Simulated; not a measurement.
# Ca3Lu: from a guess to a relaxed structure

Aim: relax a trial structure of Ca3Lu and see where it ends.

Computed with an electronic-structure code (DFT PBE, scalar-relativistic, plane waves, PAW, unless a step's input says otherwise).

## (1) Starting point

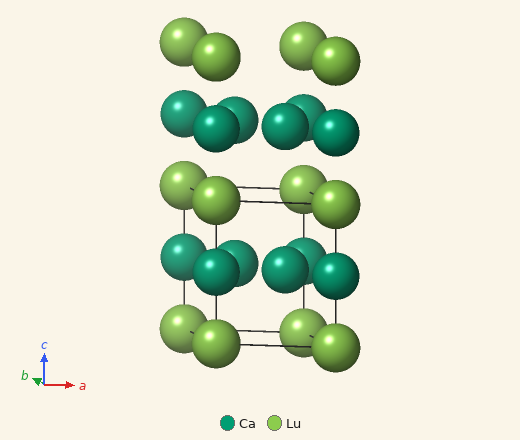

Start, viewed slightly off an axis; calcium teal, lutetium green. 1×1×2 cells are drawn. Atoms on the faces are drawn again on the opposite ones.

Coordinates:

```
Ca Lu
1.0
     4.59596    0.00000    0.00000
    -2.29798    3.98022    0.00000
     0.00000    0.00000    5.35849
Ca Lu
3 1
Direct
  0.33333 0.66667 0.50000
  0.66667 0.33333 0.50000
  0.00000 0.00000 0.50000
  0.00000 0.00000 0.00000
```

The cell is invented: random cell by space group and Wyckoff sites (P6/mmm, No. 191). Lengths come from tabulated atomic sizes and are only a guess.

## (2) A first look at the guess

File input.yaml:

```yaml
crystal:
  lattice:
    - [4.59595962, 0.0, 0.0]
    - [-2.29797981, 3.98021779, 0.0]
    - [0.0, 0.0, 5.35848639]
  atoms:
    - { symbol: Ca, position: [0.33333333, 0.66666667, 0.5] }
    - { symbol: Ca, position: [0.66666667, 0.33333333, 0.5] }
    - { symbol: Ca, position: [0.0, 0.0, 0.5] }
    - { symbol: Lu, position: [0.0, 0.0, 0.0] }
basis:
  ecutwfc: 420
kpoints:
  mp_grid: { grid: [6, 6, 4] }
hamiltonian:
  xc: pbe
scf:
  occupations: { method: gaussian, width: 0.1 }
  lower_state_search: "off"
output:
  forces: true
  stress: true
  eigenvalues: true
```

Run with:

```console
$ dft run input.yaml --threads 1 --pin off --max-ram 2560MiB --backend cpu --events-out ev --progress --plain --runs-dir out
```

Standard output, shortened:

```text
[...]
SCF converged after 9 iterations
Free energy (F): -20173.911188 eV
[...]
E sigma→0 (E₀):  -20173.904540 eV
Entropy (-TS):   -0.013295 eV (-3.324 meV/atom)
Fermi energy:    10.899948 eV
[...]
--- Forces (eV/Å), atoms counted from 1 ---
  atom   1  Ca    -0.00000000     0.00000000     0.00000000
  atom   2  Ca    -0.00000000    -0.00000000     0.00000000
  atom   3  Ca    -0.00000000     0.00000000     0.00000000
  atom   4  Lu    -0.00000000     0.00000000     0.00000000
[...]
--- Stress (GPa, compression-positive) ---
       25.238055       0.000000      -0.000000
        0.000000      25.238055      -0.000000
       -0.000000      -0.000000       9.306348
  P = ⅓ Tr σ = 19.9275 GPa (199.275 kbar)
--- Band table (eV; the first three rows and the last of 21) ---
[...]
```

It took 4.5 s on 1 thread of Intel Xeon at 2.70GHz, shared host; peak memory 0.4 GiB.

From the probe: pressure 19.9 GPa, largest force 0.00 eV/Å, gap on this mesh none (metal). A guess like this is first relaxed loosely on the coarse mesh.

(Continued in part 2 of 3.)
